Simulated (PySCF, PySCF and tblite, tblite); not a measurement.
# C4H5N: telling isomers apart by computed NMR, part 4 of 4

PySCF and tblite. Atoms count from 0.

## Step 23: The ensemble, isomer A: properties at BLYP/6-31G*

Job settings and geometry (Å):

```
{"job": {"study": "conf", "smiles": "c1cc[nH]c1", "search": {"seed": 1536, "n_embed": 60, "ff_keep": 14, "window": 2.5, "nmax": 6, "temps": [250, 298.15, 350], "t_ref": 298.15, "order": 0.0005}, "level": {"nmr": {"xc": "BLYP", "basis": "6-31G*"}, "alter": {"geometry": "GFN1-xTB"}, "change": "BLYP/6-31G*; GFN1-xTB geometries"}, "kind": "conf"}, "charge": 0, "multiplicity": 1}
C      0.323604    -1.143573     0.002879
C     -0.998605    -0.641454    -0.046422
C     -0.917045     0.726331    -0.033887
N      0.403678     1.063394     0.020989
C      1.168777    -0.065779     0.043853
H      0.612621    -2.182258     0.007403
H     -1.903074    -1.226898    -0.086503
H     -1.686125     1.481760    -0.058944
H      0.760215     2.004181     0.040737
H      2.244836    -0.011049     0.087368
```

Standard output:

```text
conformer  sym    E(xTB)   E(DFT)   G(298.15 K)  weight  dipole/D
    1     C2v     0.000    0.000    0.000   1.0000    1.932

mean shielding (ppm) by class
class atoms           250 K   298.15 K      350 K
  0 C  0,1           88.857     88.857     88.857
  1 C  2,4           84.999     84.999     84.999
  2 N  3            116.089    116.089    116.089
  3 H  5,6           26.469     26.469     26.469
  4 H  7,9           26.169     26.169     26.169
  5 H  8             25.543     25.543     25.543
```

Run time: 6.6 s. Hardware: 1 thread of Arm Neoverse V1, shared host. This counts the runs that the step sums up.

Against the first level, at 298 K (shieldings, ppm; largest changes first):

```
 atoms  PBE0/pcSseg-1 in chloroform  BLYP/6-31G*  change
    N3                         92.3        116.1   +23.8
C2, C4                         66.1         85.0   +18.9
C0, C1                         74.9         88.9   +13.9
    H8                        23.30        25.54   +2.24
H7, H9                        24.76        26.17   +1.41
H5, H6                        25.22        26.47   +1.25
```

Weights: from PBE0/def2-TZVP in chloroform energies 1: 100 %; from BLYP/6-31G* energies 1: 100 % (with a dispersion term where the level has one and the same thermal terms, so they don't follow from the SCF energies alone). Times: 27 s and 6.6 s.

## Step 24: Shieldings, isomer B, conformer 1: CAM-B3LYP/6-311+G(2d,p)

Job settings and geometry (Å):

```
{"job": {"xc": "CAM-B3LYP", "basis": "6-311+G(2d,p)", "kind": "nmr", "pop": false}, "charge": 0, "multiplicity": 1}
N      2.112818    -0.404079     0.326734
C      1.045973     0.064654    -0.165450
C     -0.260551    -0.307617     0.407403
C     -1.479589    -0.351429    -0.481530
C     -1.415204     0.660842     0.325075
H      2.955842    -0.077324    -0.151238
H      1.016516     0.754764    -1.020965
H     -0.199823    -0.988708     1.256596
H     -1.962302    -0.915470    -1.249330
H     -1.804798     1.569022     0.730177
```

Standard output:

```text
coarse grid: 8512 points
cycle   1  E = -209.9672714219  dE =  9.088e-01  |g| = 4.173e-01  |ddm| = 2.767e+00
cycle   2  E = -209.9497641474  dE =  1.751e-02  |g| = 5.531e-01  |ddm| = 2.152e+00
cycle   3  E = -210.0129499906  dE = -6.319e-02  |g| = 5.855e-02  |ddm| = 1.371e+00
cycle   4  E = -210.0136679081  dE = -7.179e-04  |g| = 2.914e-02  |ddm| = 9.395e-02
cycle   5  E = -210.0138759089  dE = -2.080e-04  |g| = 5.713e-03  |ddm| = 4.014e-02
cycle   6  E = -210.0138851786  dE = -9.270e-06  |g| = 2.124e-03  |ddm| = 1.722e-02
final grid: 82688 points
cycle   7  E = -210.0123512796  dE = -2.108e-05  |g| = 3.317e-03  |ddm| = 4.054e-02
cycle   8  E = -210.0123516791  dE = -3.995e-07  |g| = 3.116e-03  |ddm| = 1.015e-02
cycle   9  E = -210.0123539754  dE = -2.296e-06  |g| = 2.497e-04  |ddm| = 3.588e-03
cycle  10  E = -210.0123539879  dE = -1.252e-08  |g| = 1.302e-04  |ddm| = 5.570e-04
cycle  11  E = -210.0123539919  dE = -4.005e-09  |g| = 3.677e-05  |ddm| = 2.623e-04
cycle  12  E = -210.0123539922  dE = -2.970e-10  |g| = 1.736e-05  |ddm| = 5.440e-05
converged SCF energy = -210.0123539922

GIAO shielding tensors (ppm)
atom      isotropic    diamagn.    paramagn.     s11        s22        s33       span
  0 N      -74.534     312.448    -386.981   -372.668    -74.162    223.229    595.897
  1 C       -2.205     253.467    -255.672   -108.497      3.176     98.705    207.202
  2 C      159.787     238.298     -78.511    104.220    124.183    250.959    146.739
  3 C       65.070     265.020    -199.950    -78.180     93.033    180.356    258.536
  4 C       65.094     265.054    -199.960    -78.113     93.014    180.380    258.494
  5 H       22.348      28.847      -6.498     15.623     25.559     25.863     10.240
  6 H       24.189      31.918      -7.729     22.709     23.800     26.059      3.350
  7 H       29.342      30.418      -1.077     24.674     27.497     35.854     11.180
  8 H       24.489      31.331      -6.842     20.838     25.610     27.020      6.182
  9 H       24.489      31.336      -6.848     20.838     25.610     27.018      6.180
```

Wall time 12 s (1 thread of Arm Neoverse V1, shared host).

Key values: HOMO -8.77 eV, LUMO 0.24 eV; dipole 2.62 D.

## Step 25: Boltzmann average, isomer B: properties at CAM-B3LYP/6-311+G(2d,p)

Job settings and geometry (Å):

```
{"job": {"study": "conf", "smiles": "[H]/N=C/C1C=C1", "search": {"seed": 1536, "n_embed": 60, "ff_keep": 14, "window": 2.5, "nmax": 6, "temps": [250, 298.15, 350], "t_ref": 298.15, "order": 0.0005}, "level": {"nmr": {"xc": "CAM-B3LYP", "basis": "6-311+G(2d,p)"}, "alter": {"geometry": "GFN1-xTB"}, "change": "CAM-B3LYP/6-311+G(2d,p); GFN1-xTB geometries"}, "kind": "conf"}, "charge": 0, "multiplicity": 1}
N      2.112818    -0.404079     0.326734
C      1.045973     0.064654    -0.165450
C     -0.260551    -0.307617     0.407403
C     -1.479589    -0.351429    -0.481530
C     -1.415204     0.660842     0.325075
H      2.955842    -0.077324    -0.151238
H      1.016516     0.754764    -1.020965
H     -0.199823    -0.988708     1.256596
H     -1.962302    -0.915470    -1.249330
H     -1.804798     1.569022     0.730177
```

Standard output:

```text
conformer  sym    E(xTB)   E(DFT)   G(298.15 K)  weight  dipole/D
    1     Cs      0.000    0.000    0.000   1.0000    2.621

mean shielding (ppm) by class
class atoms           250 K   298.15 K      350 K
  0 N  0            -74.534    -74.534    -74.534
  1 C  1             -2.205     -2.205     -2.205
  2 C  2            159.787    159.787    159.787
  3 C  3,4           65.082     65.082     65.082
  4 H  5             22.348     22.348     22.348
  5 H  6             24.189     24.189     24.189
  6 H  7             29.342     29.342     29.342
  7 H  8,9           24.489     24.489     24.489
```

It took 12 s on 1 thread of Arm Neoverse V1, shared host. This counts the runs that the step sums up.

Against the first level, at 298 K (shieldings, ppm; largest changes first):

```
 atoms  PBE0/pcSseg-1 in chloroform  CAM-B3LYP/6-311+G(2d,p)  change
    N0                        -66.9                    -74.5    -7.6
    C1                         -0.2                     -2.2    -2.0
C3, C4                         66.8                     65.1    -1.7
    H5                        21.40                    22.35   +0.95
    C2                        159.1                    159.8    +0.6
H8, H9                        24.08                    24.49   +0.41
    H7                        29.46                    29.34   -0.12
    H6                        24.09                    24.19   +0.09
```

Weights: from PBE0/def2-TZVP in chloroform energies 1: 100 %; from CAM-B3LYP/6-311+G(2d,p) energies 1: 100 % (with a dispersion term where the level has one and the same thermal terms, so they don't follow from the SCF energies alone). Times: 25 s and 12 s.

## Step 26: The test of assignment

Job settings and geometry (Å):

```
{"job": {"study": "set", "relation": "constitutional isomers", "members": [{"smiles": "[cH:1]1[cH:2][cH:3][nH:4][cH:5]1"}, {"smiles": "[NH:1]=[CH:2][CH:3]1[CH:4]=[CH:5]1"}, {"smiles": "[CH:1]1=[CH:2][CH2:3][N:4]=[CH:5]1"}, {"smiles": "[CH:1]1=[CH:2][N:3]=[CH:4][CH2:5]1"}], "charge": 0, "search": {"seed": 1536, "n_embed": 60, "ff_keep": 14, "window": 2.5, "nmax": 6, "temps": [250, 298.15, 350], "t_ref": 298.15, "order": 0.0005}, "level": {"nmr": {"xc": "PBE0", "basis": "pcSseg-1", "solvent": "chloroform"}, "sp": {"xc": "PBE0", "basis": "def2-TZVP", "solvent": "chloroform"}, "j": {"xc": "B3LYP", "basis": "pcJ-1"}}, "dp4": {"C": [2.5, 10], "H": [0.12, 10]}, "second_levels": [{"nmr": {"xc": "BLYP", "basis": "6-31G*"}, "wide": true, "alter": {"geometry": "GFN1-xTB"}, "change": "BLYP/6-31G*; GFN1-xTB geometries"}, {"nmr": {"xc": "CAM-B3LYP", "basis": "6-311+G(2d,p)"}, "wide": true, "alter": {"geometry": "GFN1-xTB"}, "change": "CAM-B3LYP/6-311+G(2d,p); GFN1-xTB geometries"}], "kind": "set"}, "charge": 0, "multiplicity": 1}
C      0.321402    -1.140943     0.002528
C     -0.995196    -0.640975    -0.046467
C     -0.909692     0.723419    -0.033579
N      0.404109     1.064521     0.020848
C      1.161356    -0.063078     0.043289
H      0.610222    -2.173222     0.007600
H     -1.895302    -1.221698    -0.086333
H     -1.680315     1.468562    -0.058095
H      0.760603     2.005079     0.040224
H      2.231697    -0.017010     0.087456
```

Standard output:

```text
isomer  G rel   conformers  SMILES
A     0.000      1   c1cc[nH]c1
B    63.976      1   [H]/N=C/C1C=C1
C    16.363      1   C1=CCN=C1
D    17.937      1   C1=CN=CC1

signals of isomer A at the second level: probabilities [1.0, 0.0, 0.0, 0.0]

signals of isomer B at the second level: probabilities [0.0, 1.0, 0.0, 0.0]
```

Hardware: 1 thread of Arm Neoverse V1, shared host.

The 4 candidates (constitutional isomers), with energies and dipoles from their ensembles above, at 298 K; shieldings at PBE0/pcSseg-1 in chloroform:

```
isomer          SMILES  conformers     ΔE     ΔG  μ rms (D)
     A      c1cc[nH]c1           1   0.00   0.00       2.44
     B  [H]/N=C/C1C=C1           1  68.16  63.98       3.07
     C       C1=CCN=C1           1  17.80  16.36       2.58
     D       C1=CN=CC1           1  19.61  17.94       3.15
```

Energies in kcal/mol.

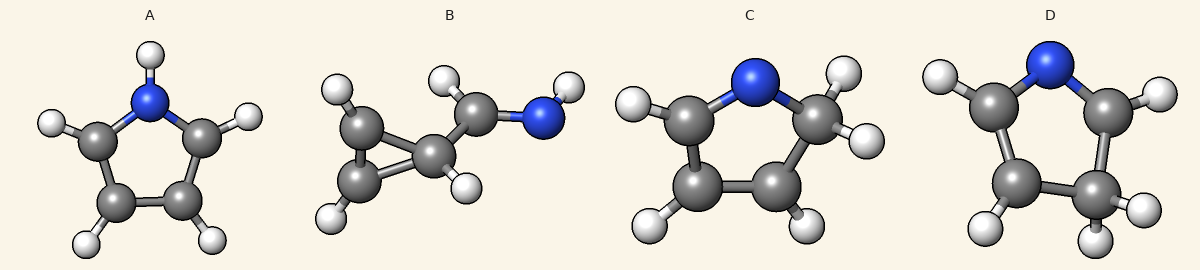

The leading conformer of each candidate.

The signals of isomer A, computed at a second level (BLYP/6-31G* on GFN1-xTB geometries), stand in for a spectrum. The test takes 4 C values. Each candidate's shieldings are matched to them as sorted lists by a straight-line fit, or by a shift alone where signals are few or close (slope 1; a small slope inflates the errors), and the errors are weighed by Student-t tails (C: width 2.5 ppm).

```
candidate  C slope  C mean error  C largest   P(C)  P(all)
        A     1.00           2.5        2.5  100.0   100.0
        B     1.00          42.0       84.1    0.0     0.0
        C     1.00          30.6       60.9    0.0     0.0
        D     1.00          38.5       77.0    0.0     0.0
```

Errors in ppm, probabilities in per cent.

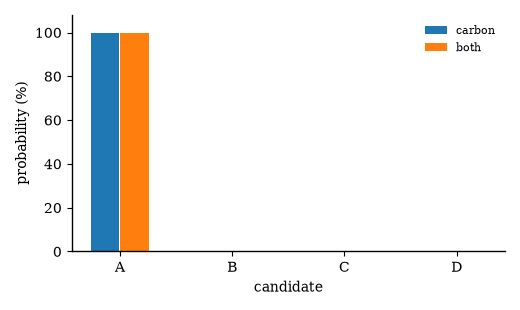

Probabilities for the signals of isomer A.

The signals of isomer B, computed at a second level (CAM-B3LYP/6-311+G(2d,p) on GFN1-xTB geometries), stand in for a spectrum. The test takes 4 C values. Each candidate's shieldings are matched to them as sorted lists by a straight-line fit, or by a shift alone where signals are few or close (slope 1; a small slope inflates the errors), and the errors are weighed by Student-t tails (C: width 2.5 ppm).

```
candidate  C slope  C mean error  C largest   P(C)  P(all)
        A     0.05          44.5       89.0    0.0     0.0
        B     0.98           0.4        0.5  100.0   100.0
        C     0.63          19.3       38.6    0.0     0.0
        D     0.82          11.2       22.5    0.0     0.0
```

Errors in ppm, probabilities in per cent.

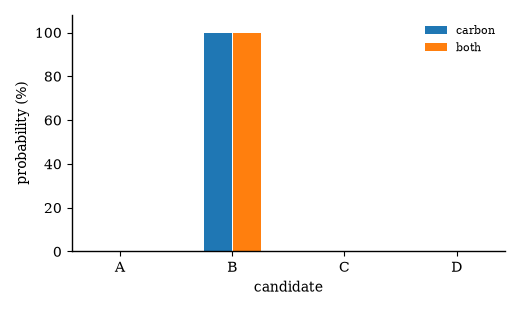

Probabilities for the signals of isomer B.

## Step 27: Summary of results

What follows sums up all 4 parts.

| quantity | value |
| --- | --- |
| conformers, isomer A | 1; the first in weight is no. 1 (C2v), 100 % at 298 K |
| root-mean-square dipole, isomer A | 2.44 D |
| averaged ¹³C shifts, isomer A (PBE0/pcSseg-1 in chloroform) | 121.5, 112.7 ppm |
| averaged ¹H shifts, isomer A (PBE0/pcSseg-1 in chloroform) | 8.39, 6.94, 6.48 ppm |
| conformers, isomer B | 1; the first in weight is no. 1 (Cs), 100 % at 298 K |
| root-mean-square dipole, isomer B | 3.07 D |
| averaged ¹³C shifts, isomer B (PBE0/pcSseg-1 in chloroform) | 187.8, 120.8, 28.4 ppm |
| averaged ¹H shifts, isomer B (PBE0/pcSseg-1 in chloroform) | 10.30, 7.62, 7.60, 2.24 ppm |
| conformers, isomer C | 1; the first in weight is no. 1 (Cs), 100 % at 298 K |
| root-mean-square dipole, isomer C | 2.58 D |
| averaged ¹³C shifts, isomer C (PBE0/pcSseg-1 in chloroform) | 174.1, 166.4, 135.5, 74.8 ppm |
| averaged ¹H shifts, isomer C (PBE0/pcSseg-1 in chloroform) | 8.41, 8.14, 7.01, 4.85 ppm |
| conformers, isomer D | 1; the first in weight is no. 1 (Cs), 100 % at 298 K |
| root-mean-square dipole, isomer D | 3.15 D |
| averaged ¹³C shifts, isomer D (PBE0/pcSseg-1 in chloroform) | 180.2, 153.5, 134.0, 50.6 ppm |
| averaged ¹H shifts, isomer D (PBE0/pcSseg-1 in chloroform) | 8.41, 7.69, 6.76, 3.43 ppm |
| lowest in free energy | isomer A |
| signals of A (BLYP/6-31G* on GFN1-xTB geometries) | best fit A, 100 % |
| signals of B (CAM-B3LYP/6-311+G(2d,p) on GFN1-xTB geometries) | best fit B, 100 % |

In words: The search found one conformer for isomer A in the window, so the averages are its own values. The search found one conformer for isomer B in the window, so the averages are its own values. Protons on O, N, S or Se exchange and bind to solvent, so their values hold for the lone molecule only. The search found one conformer for isomer C in the window, so the averages are its own values. The search found one conformer for isomer D in the window, so the averages are its own values. Between PBE0/pcSseg-1 in chloroform and BLYP/6-31G*, N3 of isomer A changes most, by 23.8 ppm of raw shielding (the geometries differ too). Going from PBE0/pcSseg-1 in chloroform to CAM-B3LYP/6-311+G(2d,p) moves N0 of isomer B most, by 7.6 ppm of raw shielding (the geometries differ too). The test names the right isomer, A, with 100 %. The test names the right isomer, B, with 100 %. The stand-in spectrum is computed, so it shares conformers and some errors with the candidates; a measured one would test harder.
